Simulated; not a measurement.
# ThSi₂: single-point calculation

The run: single-point calculation of ThSi₂ (3 atoms in the cell). Method and program: DFT, PBE, plane waves, PAW, no spin polarisation.

The structure was built on a prototype by a generator; it need not be a known phase. Figures and captions count atoms from 1; the log counts them from 0 in places.

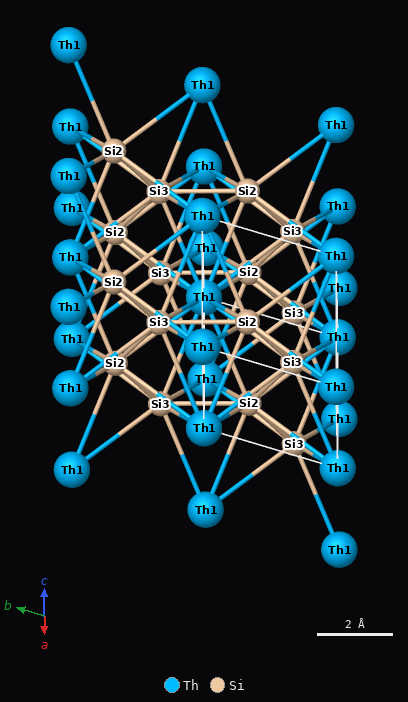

Fig. 1: The structure (ball-and-stick view of the cell of the calculation, repeated 2 × 2 × 2, seen at an oblique angle; atoms are numbered from 1 in the order of the input).

**Input file**
```yaml
crystal:
  lattice:
    - [4.124263431484, 2.958275764184e-11, -1.291860721465e-29]
    - [-2.062131715768, 3.571716903549, -1.559303180664e-18]
    - [-3.976970791307e-33, -1.949543652802e-18, 4.149517275945]
  atoms:
    - { symbol: Th, position: [-1.200471442581e-34, -6.139715264706e-36, 5.795634610449e-70] }
    - { symbol: Si, position: [0.3333333333333, 0.6666666666667, 0.5] }
    - { symbol: Si, position: [0.6666666666667, 0.3333333333333, 0.5] }
basis:
  ecutwfc: 420
  ecutrho_ratio: 4
kpoints:
  mp_grid: { grid: [8, 8, 6] }
hamiltonian:
  xc: pbe
scf:
  occupations: { method: tetrahedron }
  algorithm: density_mixing
output:
  forces: true
  stress: true
```

Run on 4 threads of Arm Neoverse V1, 24 GiB of memory available, shared host.

Command:
```bash
dft run input.yaml --threads 4 --pin off --max-ram 6144MiB --backend cpu --events-out ev --progress --plain --runs-dir out
```

**Output**
```
Warning: output.forces, output.stress, relax.cell or npt_langevin: where a Kohn–Sham band that disperses or a degenerate level is filled in part under the method tetrahedron, the forces or the stress that this run publishes need not agree with its energy (scf.occupations.method in the input reference, under Limitations); prefer a smearing scheme for the forces or the stress
Engine: dft, aarch64-unknown-linux-gnu
Pseudopotentials: kind: paw
Pseudopotential: Th, paw, valence charge 12, recommended cutoff 420 eV (normal), Th.paw
Pseudopotential: Si, paw, valence charge 4, recommended cutoff 420 eV (normal), Si.paw
Functional definition: PBE
  parameter kappa = 0.804
  parameter beta = 0.06672455060314922
  exchange = pbe_x(kappa = kappa, mu = beta*pi^2/3)
  correlation = pbe_c(beta = beta)
Crystal: 3 atoms, lattice volume = 61.125 Å³
Basis set: ecut = 420 eV, 1177 PW (Γ), exchange–correlation on 60×60×60 points (8 copies of the dense FFT grid, shifted against one another)
Bands: 14, of which v1, the nominal top of the filled ones, is band 10 counted from 1 (9 counted from 0)
Symmetry: 24 space group operations
Space group: P6/mmm (ITA 191), of the structure as read, at distance tolerance 3.9e-5 Å
k-points: 40 of 384
Non-local potential: Th, projectors of the file, l = 0: 3, l = 1: 2, l = 2: 2, l = 3: 3
Non-local potential: Si, projectors of the file, l = 0: 2, l = 1: 2, l = 2: 2
PAW form: soft (Blöchl's): semilocal exchange-correlation on the pseudo side does not see the compensation charge
PAW one-centre angular grid: Th, 590 points (default); XC on 64 Gauss nodes
PAW one-centre angular grid: Si, 110 points (default); XC on 64 Gauss nodes
Initial density: superposition of atomic densities (neutral atoms: chi_scale 0, normalization atom), corrected by the library's trained network
Initial wavefunctions: pseudopotential atomic-orbital guess
Functional: x = pbe(κ = 0.804, μ = 0.2195149727645171), c = pbe(β = 0.06672455060314922)
SCF iter   1: F=—  HF=-14507.149517 eV  |F-HF|=—  |Δ(HF+E_count)|=         —  Δρ=3.36e-3  dr2=8.16e-3  ethr=1.77e-3  ⟨swp⟩=5.9  Hψ=3366  notcnv=0
preconditioner: auto → none  [metal: no gap  n_scr=8 (ndim 8)  ℏωp=20.2 eV  f_vac=0.000  sad-step TF]
SCF iter   2: F=—  HF=-14507.148057 eV  |F-HF|=—  |Δ(HF+E_count)|=   1.46e-3  Δρ=2.09e-3  dr2=3.98e-3  ethr=4.08e-5  ⟨swp⟩=1.8  Hψ=976  notcnv=0
SCF iter   3: F=—  HF=-14507.147852 eV  |F-HF|=—  |Δ(HF+E_count)|=   2.05e-4  Δρ=5.48e-4  dr2=5.03e-4  ethr=1.99e-5  ⟨swp⟩=2.5  Hψ=1033  notcnv=0
SCF iter   4: F=—  HF=-14507.147565 eV  |F-HF|=—  |Δ(HF+E_count)|=   2.86e-4  Δρ=2.04e-4  dr2=2.98e-5  ethr=2.51e-6  ⟨swp⟩=2.6  Hψ=982  notcnv=0
SCF iter   5: F=—  HF=-14507.147535 eV  |F-HF|=—  |Δ(HF+E_count)|=   3.07e-5  Δρ=9.20e-5  dr2=4.82e-6  ethr=1.49e-7  ⟨swp⟩=3.1  Hψ=1086  notcnv=0
SCF iter   6: F=—  HF=-14507.147528 eV  |F-HF|=—  |Δ(HF+E_count)|=   6.22e-6  Δρ=2.59e-5  dr2=2.26e-7  ethr=2.41e-8  ⟨swp⟩=3.3  Hψ=1078  notcnv=0
SCF iter   7: F=-14507.147527 eV  HF=-14507.147527 eV  |F-HF|=1.75e-8  |Δ(HF+E_count)|=   1.04e-6  Δρ=1.02e-5  dr2=4.73e-8  ethr=5.00e-10  ⟨swp⟩=4.9  Hψ=2064  notcnv=0
SCF 1 converged in 7 iterations: F = -14507.147527 eV  dr2 = 4.73e-8
  greatest PAW one-centre occupation: 0.978 electrons in one spin orbital (limit 2), on the Th atom at site 0 (counted from 0), in its partial waves of l = 0
```

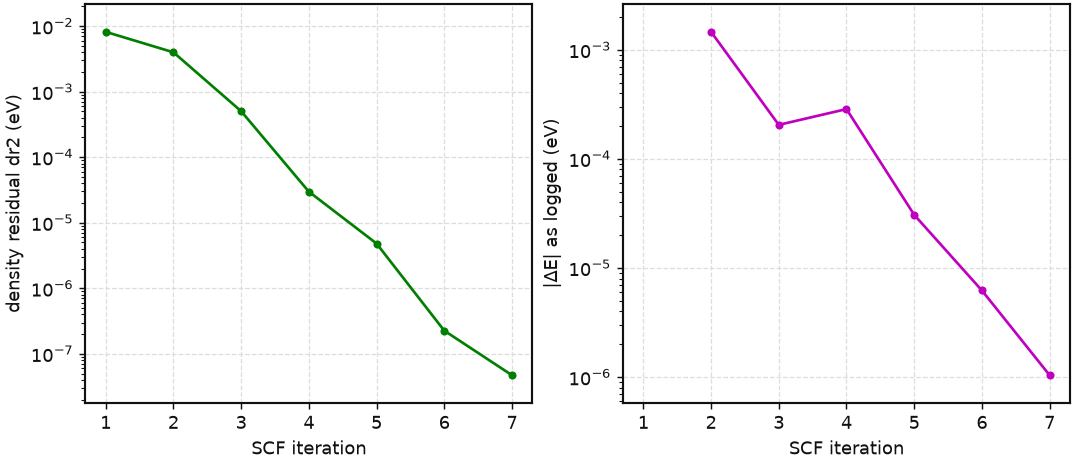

Fig. 2: Convergence of the self-consistent field: density residual dr2 and size of the energy change against the SCF iteration. The residual falls at every step.

```
SCF converged after 7 iterations
Stability not checked: this state was not tested for a lower state beside it, because cold or Methfessel-Paxton smearing, or corrected tetrahedra, fill the levels in a way that the test cannot read (fill_not_monotonic; see scf.lower_state_search)
Free energy (F): -14507.147527 eV
Harris-Foulkes:  -14507.147527 eV  (|F-HF|=1.75e-8)
Internal energy: -14507.147365 eV  (E = F + TS)
E sigma→0 (E₀):  -14507.147527 eV
Entropy (-TS):   -0.000162 eV (-0.054 meV/atom)
Fermi energy:    13.257889 eV
--- Per-component energies (eV) ---
  E_band       = 27.437812
  E_kinetic    = 310.020363
  E_local      = -357.524475  (includes V_loc(G=0)·N_el)
  E_nonlocal   = 210.672520
  E_hartree    = 95.025641
  E_xc         = -501.171641
  E_vxc        = -273.779966  (∫ρ·V_xc dr)
  E_paw        = -13074.706635  (= ΣΔE_a)
  E_vpaw       = -52.003061  (= ΣTr[D̂ρ^β])
  E_aug_tail   = 0.000012  (compensation charges beyond the density's cutoff)
  E_ewald      = -1189.463150
  E_smearing   = -0.000162  (= −TS)
  E_closure    = 0.000000  (closes the sum)
  Σ components = -14507.147527   (vs F -14507.147527, Δ=0.00e0)
--- Forces (eV/Å), atoms counted from 1 ---
  atom   1  Th     0.00000000     0.00000000     0.00000000
  atom   2  Si     0.00000000     0.00000000    -0.00000000
  atom   3  Si    -0.00000000    -0.00000000     0.00000000
  max |Σ_I F_I| component: 3.70e-17 eV/Å
--- Stress (GPa, compression-positive) ---
        0.155814       0.000000      -0.000000
        0.000000       0.155814       0.000000
       -0.000000      -0.000000       1.045637
  P = ⅓ Tr σ = 0.4524 GPa (4.524 kbar)
--- Band table (eV; the first three rows and the last of 40) ---
  k-point 0: bands = ["-26.1669", "-4.1506", "-3.9678", "-3.9678", "1.4385", "9.7215", "9.7215", "11.1530", "11.1920", "11.2653", "13.5455", "13.5455", "14.9644", "14.9644"]
  k-point 1: bands = ["-26.1633", "-4.3520", "-3.9537", "-3.9537", "1.8553", "9.6777", "9.8499", "9.8499", "11.4643", "12.3875", "12.9792", "12.9792", "14.6220", "14.6220"]
  k-point 2: bands = ["-26.1562", "-4.7039", "-3.9252", "-3.9252", "2.7563", "8.1345", "10.1600", "10.1600", "12.0399", "12.1780", "12.1780", "13.7529", "13.8608", "13.8608"]
  k-point 39: bands = ["-26.1235", "-4.4952", "-4.4368", "-4.2647", "3.8182", "4.7192", "9.2524", "10.5722", "11.0850", "13.9867", "14.2300", "14.8535", "15.2536", "15.5077"]
```

**Key numbers**

| quantity | value |
| --- | --- |
| outcome | converged |
| space group (tolerance 0.01 Å) | P6/mmm (191) |
| electrons treated | 20 |
| free energy | −14507.1475 eV |
| Fermi energy | 13.258 eV |
| pressure | 0.45 GPa |
| largest force (length of the vector) | under 0.001 eV/Å |
| wall time | 0.76 s (CPU time 2.5 s) |
| peak memory | 0.36 GiB |

**Remarks**

Settings chosen away from the usual ones: scf.algorithm = "density_mixing", scf.occupations.width = null, scf.occupations.method = "tetrahedron". Warnings of the run: forces and stress from tetrahedron occupations may miss the slope of the energy. Spin–orbit coupling is left out, which matters for Th.
